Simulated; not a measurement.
# Electrostatic potential of four layers of 1T-PtTe₂

Four layers of 1T-PtTe₂ between vacuum on both sides (PBE-D3(BJ), 12 × 12 k-points in the plane). The curve is the electrostatic potential energy of an electron, averaged over planes parallel to the surface; zero is the Fermi level.

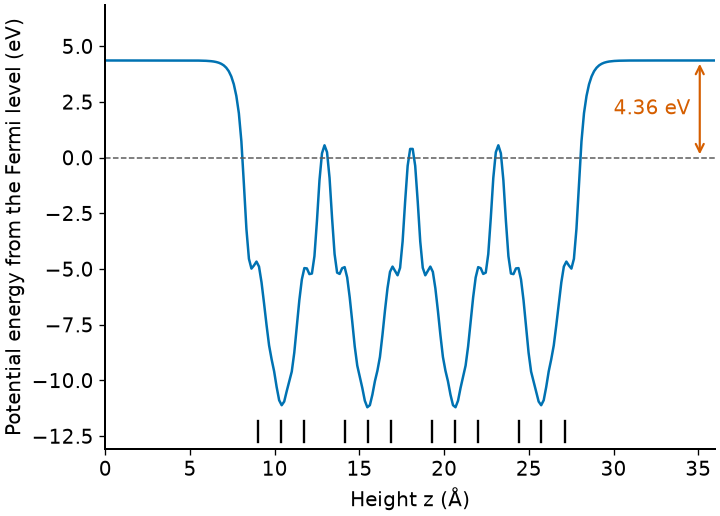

Away from the layers the potential is flat, and its height above the Fermi level is the work function: 4.36 eV on both faces. The ticks at the foot mark the 12 atomic layers, 18.1 Å from the first to the last. Near the atoms the curve depends on how their cores are smoothed; only its flat parts count here. Whether such a sheet can be made isn't tested here.

Unless a measurement is named, the values are calculated.

The run (SCF, bands and DOS, PBE-D3(BJ), Te2Pt, 12 atoms, k-mesh 12×12×1, cutoff 420 eV) took 73 s on 4 threads of Intel Xeon Platinum 8488C (Sapphire Rapids), shared host.
